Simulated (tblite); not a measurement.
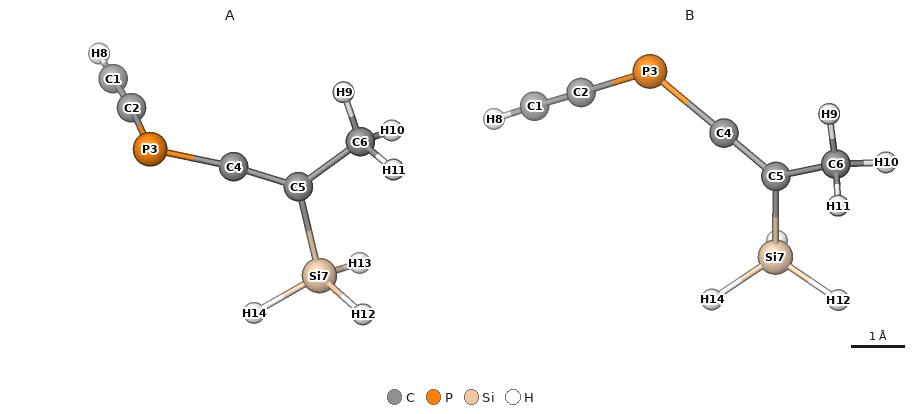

Two geometries of C$_{5}$H$_{7}$PSi, drawn at one scale. One is the start of a relaxation, the other its converged end. A ball-and-stick model, seen at a tilt.

Theory: GFN2-xTB geometry optimisation, gas phase in tblite 0.8.0. 

### Which geometry has the lower energy?

Structure A is the relaxed one. After 145 geometry steps the energy has fallen by 53.1 kcal/mol. The largest move after the best rigid fit is that of P3, 1.85 Å. By element the largest moves are P 1.85 Å, H 1.75 Å, C 0.93 Å, Si 0.41 Å. Some distances before and after: P3–C4 1.848 → 1.647 Å, C5–Si7 1.837 → 1.902 Å, C2–P3 1.824 → 1.767 Å, Si7–H14 1.487 → 1.460 Å. Bond angles that change, for instance: C2–P3–C4 119.3° → 97.5°, P3–C4–C5 178.5° → 173.5°, C4–C5–Si7 116.4° → 120.4°. Groups turn about C5–Si7 by about 60°.
